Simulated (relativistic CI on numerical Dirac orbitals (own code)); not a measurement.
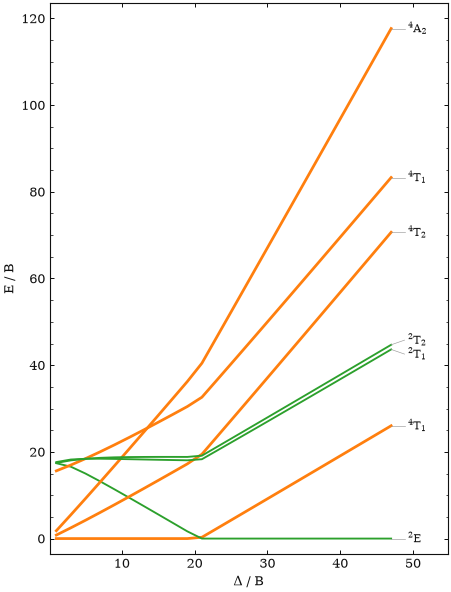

Term energies above the ground term against the cubic field splitting, with B = 590 cm⁻¹, C = 2,570 cm⁻¹. Parametric ligand-field model of a d shell (Racah B and C, crystal field, no spin-orbit coupling), computed by exact diagonalisation. Parity subscripts are left off.

> Which d count and geometry does this diagram belong to?

d⁷ in an octahedral field (d³ in a tetrahedral field gives the same diagram). The ground state changes: ⁴T₁ from Δ/B = 1.00, then ²E from Δ/B = 21.0. This is a change of spin, from S = 1.5 to S = 0.5, between Δ/B = 19.0 and Δ/B = 21.0. At Δ/B = 47.0 the lowest spin-allowed transitions from ²E go to ²T₁ at 25,700 cm⁻¹ (388 nm), ²T₂ at 26,400 cm⁻¹ (379 nm) and ²T₁ at 29,900 cm⁻¹ (334 nm).
